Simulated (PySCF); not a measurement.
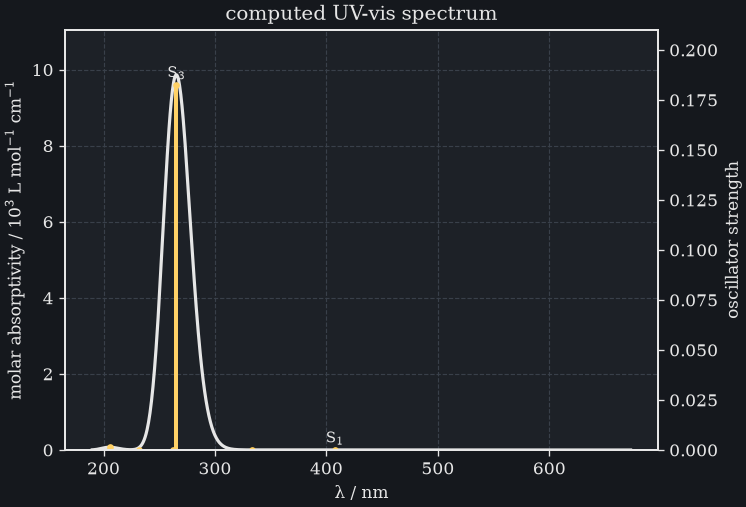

Vertical TDDFT excitations, PBE0/def2-SVPD, PySCF 2.14.0, at a GFN2-xTB geometry (no frequency check), gas phase. The lowest 6 singlet states are shown; each is broadened by a Gaussian of 1/e half-width 0.30 eV. Sticks give oscillator strengths (right axis).

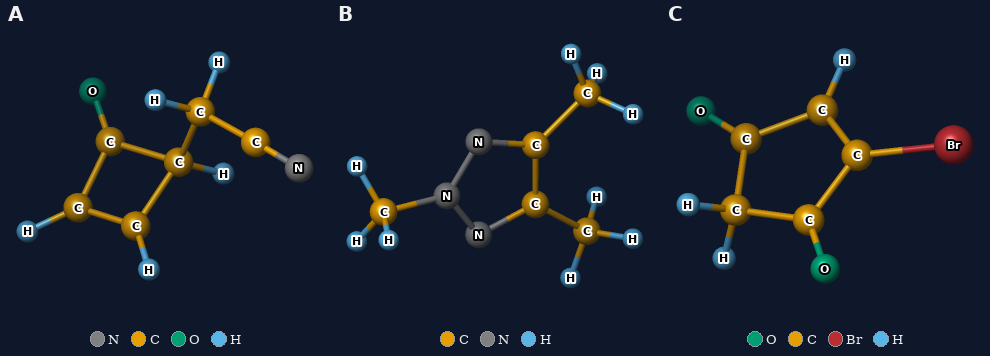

### Whose absorption spectrum is this? Choose among the lettered structures.

Structure C, C₅H₃BrO₂, SMILES O=C1C=C(Br)C(=O)C1. Its lowest singlet lies at 3.04 eV (f = 0.000) and the brightest of those computed is S3 at 4.67 eV (265 nm), f = 0.183, mainly HOMO−1 → LUMO (94 %) (S4 lies within 0.06 eV, too close to order).

Known limits of this run: the tight-binding geometry is rougher than a DFT one and adds to the error; spin-orbit coupling is left out, and with Br it can shift these levels and split any degenerate set; core orbitals are frozen in the response.

Time and hardware: 3 timed runs behind this (TDDFT PBE0/def2-SVPD; inputs of 11 to 17 atoms) took 25 to 53 s of wall time each, on one thread of Arm Neoverse V2 or Intel Xeon Platinum 8488C. The hosts were shared, so the times are rough.
